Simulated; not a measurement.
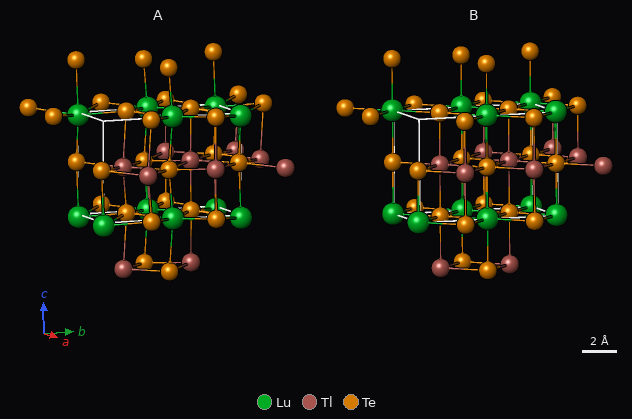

Two geometries of a crystal of LuTlTe2 (built on the CaCeN2-123 type type), drawn at one scale. One is the start of a relaxation, the other its converged end. The picture is a ball-and-stick view of the cell of the calculation, seen slightly off an axis.

Method: DFT, PBEsol, plane waves, PAW. (plane-wave cutoff 420 eV; k-point mesh 4 × 2 × 4; occupations fermi dirac; smearing width 0.05 eV; no spin polarisation; cell and atoms relaxed; force threshold 0.01 eV/Å; at most 120 steps)

> Which one is relaxed?

Structure B is the relaxed one. Case: shaken. The energy falls by 77.3 meV per atom in 4 accepted moves (5 points after the start). The largest force component goes from 1.5 to 0.00042 eV/Å. Pressure: 3.65 GPa at the start and 0.00 GPa at the end. The SCF was repeated once at an unchanged geometry on a basis and grid sized afresh for the cell, which shifted the energy by 0.3 meV per atom at most. The atom that moves furthest relative to the cell is a Te atom (0.30 Å along [1 −1 −1]). By element the largest moves are Te 0.30 Å, Lu 0.21 Å, Tl 0.14 Å. The drawn cell changes as follows: a 4.311 → 4.396 Å (+2.0 %), b 8.725 → 8.791 Å (+0.8 %), c 6.138 → 6.232 Å (+1.5 %), α 89.4° → 90.0°, β 90.7° → 90.0°, γ 89.5° → 90.0°; the volume changes by +4.3 %. Some distances before and after: Lu–Te 2.824 → 3.116 Å, Te–Tl 2.826 → 3.116 Å, Te–Tl 3.350 → 3.116 Å, Lu–Te 3.328 → 3.108 Å. Bond angles that change, for instance: Tl–Te–Tl 167.2° → 180.0°, Te–Tl–Te 167.2° → 180.0°, Lu–Te–Tl 77.4° → 90.0°. The space group (tolerance 0.01 Å) goes from P1 (No. 1) to P4/mmm (No. 123).

The PBEsol relaxation behind this (8 atoms in its input) took 3.8 min (wall time) on 2 threads of Intel Xeon at 2.5 GHz (Skylake/Cascade Lake), with a peak memory of 0.74 GiB. Command: `dft run input.yaml --threads 2 --pin off --max-ram 2211MiB --backend cpu --events-out ev --progress --plain --runs-dir out`. The host was shared, so the time is rough. The program was a development build.
